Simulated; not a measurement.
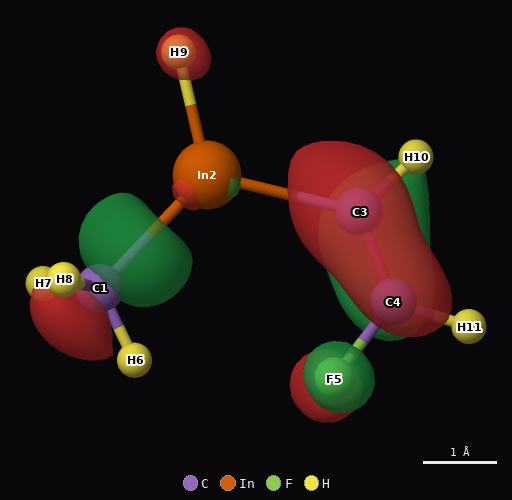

Figure 1: C₃H₆FIn (SMILES [CH3][InH][CH]=CF). The HOMO−1 at ±0.15 Å⁻³ᐟ² (green and red are the two phases), seen across its widest extent.

Core potentials replace the inner electrons of In.

Method: RKS r2SCANh-D4/def2-SVP.

```xyz
11

C    -1.9755    0.2591    0.4990
In    0.0765    0.6231    1.0554
C     1.6795   -0.0560   -0.2135
C     1.4738   -0.7645   -1.3208
F     0.2486   -1.1196   -1.7392
H    -2.0228   -0.2099   -0.4909
H    -2.5431    1.2002    0.4878
H    -2.4489   -0.4062    1.2355
H     0.5458    1.4655    2.4957
H     2.7316    0.1541    0.0031
H     2.2346   -1.1458   -2.0122
```

**Where does this orbital lie, and at what energy?**

It lies mainly on C3 (about 30 %), C4 (about 20 %), C1 (about 15 %), In2 (about 15 %) and F5 (about 10 %). Its energy is −7.02 eV.

Cost: the r2SCANh-D4/def2-SVP relaxation behind this (11 atoms in its input) took 4.1 min (wall time) on 2 threads of Arm Neoverse N1, with a peak memory of 0.25 GiB. The host was shared with other jobs. The program was a development build.
